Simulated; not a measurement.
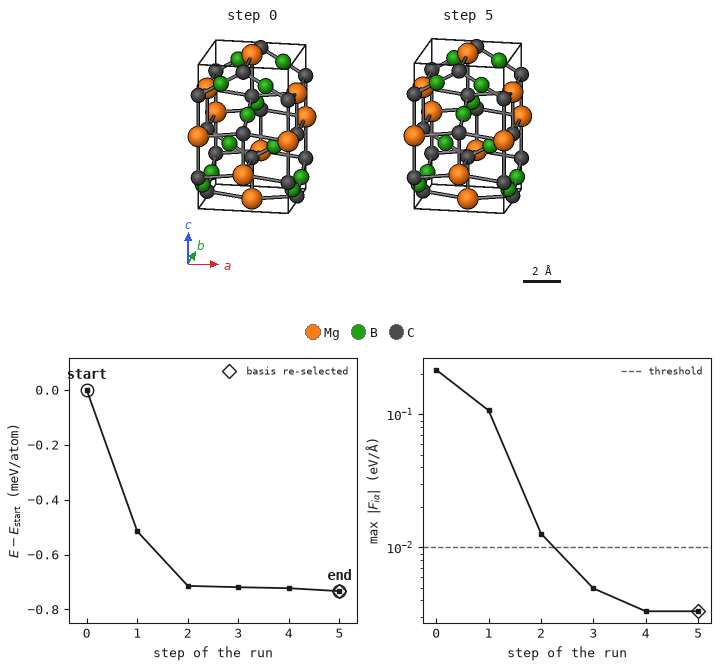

First and last geometry of a relaxation of solid MgB$_{2}$C$_{2}$ (built on the BaAg2O2-141 type type), with the history of the run. A ball-and-stick model of the conventional cell (2 times the calculation's cell), seen slightly off an axis. Lengths and directions refer to the drawn axes.

Theory: DFT, r2SCAN+rVV10, plane waves, PAW.

Input
```yaml
crystal:
  lattice:
    - [-2.4951975679, 2.4951975679, 4.0854987205]
    - [2.4951975679, -2.4951975679, 4.0854987205]
    - [2.4951975679, 2.4951975679, -4.0854987205]
  atoms:
    - { symbol: Mg, position: [0.5, 0.5, 0.0] }
    - { symbol: Mg, position: [0.25, 0.75, 0.5] }
    - { symbol: B, position: [0.375, 0.125, 0.25] }
    - { symbol: B, position: [0.875, 0.125, 0.25] }
    - { symbol: B, position: [0.875, 0.625, 0.75] }
    - { symbol: B, position: [0.875, 0.125, 0.75] }
    - { symbol: C, position: [-0.0361978786, 0.4638021214, 0.5] }
    - { symbol: C, position: [0.2138021214, 0.2138021214, 0.0] }
    - { symbol: C, position: [0.7861978786, 0.7861978786, 0.0] }
    - { symbol: C, position: [0.5361978786, 1.0361978786, 0.5] }
kpoints:
  mp_grid: { grid: [6, 6, 6] }
hamiltonian:
  xc: r2scan
  dispersion: rvv10
scf:
  occupations: { method: fermi_dirac, width: 0.03 }
relax:
  f_tol: 0.01
  cell: {}
  max_steps: 120
```

Run as
```bash
dft run input.yaml --threads 4 --pin off --max-ram 4608MiB --backend cpu --events-out ev --progress --plain --runs-dir out
```

**Read the history and describe the run.**

It converged. The largest moves relative to the cell, 0.011 Å, are those of C7, C8, C9 and C10. C10 goes along +c. B and Mg stay in place. The drawn cell changes as follows: a = b 4.990 → 4.979 Å (−0.2 %), c 8.171 → 8.249 Å (+1.0 %); the volume changes by +0.5 %. Near-neighbour distances that change, for instance: Mg1–C8 2.339 → 2.372 Å, B3–C10 1.443 → 1.439 Å. The space group stays I4_1/amd (No. 141). After 4 accepted moves (5 points after the start) the energy has fallen by 0.7 meV per atom. The largest force component goes from 0.22 to 0.0033 eV/Å. Pressure: −0.31 GPa at the start and −0.02 GPa at the end. The SCF was repeated once at an unchanged geometry on a basis and grid sized afresh for the cell, which shifted the energy by less than 0.05 meV per atom at most.

| step | E − E(0), meV/atom | largest force component, eV/Å | pressure, GPa | volume, Å³/atom | note |
| --- | --- | --- | --- | --- | --- |
| 0 | 0.00 | 0.2167 | -0.31 | 10.175 |  |
| 1 | -0.52 | 0.1072 | -0.21 | 10.204 |  |
| 2 | -0.71 | 0.0127 | 0.09 | 10.220 |  |
| 3 | -0.72 | 0.0049 | -0.05 | 10.230 |  |
| 4 | -0.72 | 0.0033 | -0.02 | 10.226 |  |
| 5 | -0.73 | 0.0033 | -0.02 | 10.226 | same geometry, new basis |

Cost: the r2SCAN+rVV10 relaxation behind this (10 atoms in its input) took 21 s of wall time on 4 threads of Arm Neoverse V2, with a peak memory of 0.89 GiB. The host was shared, so the time is rough. The program was a development build.
